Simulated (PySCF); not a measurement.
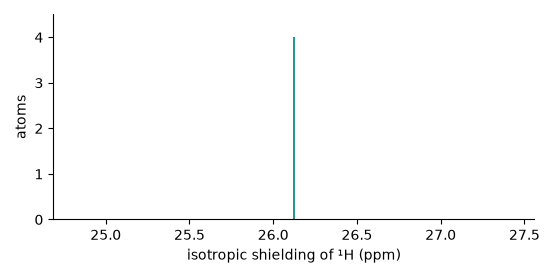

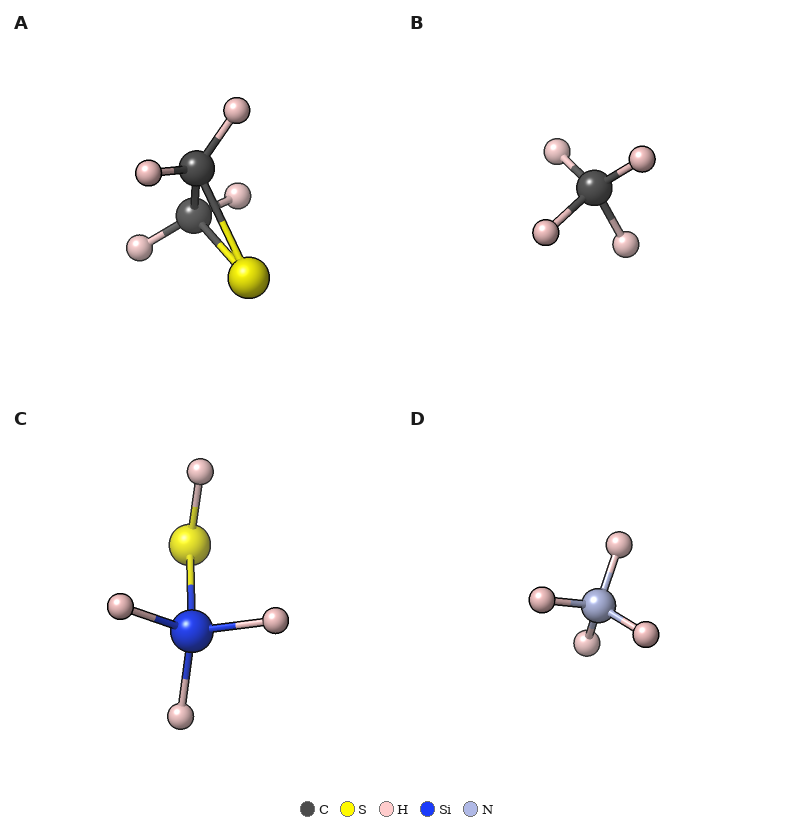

The sticks are computed shieldings of one of the molecules, for one fixed geometry (GFN2-xTB) with near-equal lines merged to their mean. Low shielding means a high chemical shift. Method: GIAO PBE0/pcSseg-1 NMR shielding, non-relativistic, gas phase (PySCF 2.14.0).

**Which molecule gives this pattern?**

D, `[NH4+]`. Its 4 H atoms give lines at 26.12 (4 atoms) ppm.

The geometry is semi-empirical. Around Si such bond lengths and angles can be off by a tenth of an ångström or more and by several degrees, and values that hang on the shape move with them.

Run times: 4 timed runs behind this (PBE0/pcSseg-1 NMR shielding; inputs of 5 to 7 atoms) took 1.2 to 3.3 s of wall time each, on one thread (processor not recorded).
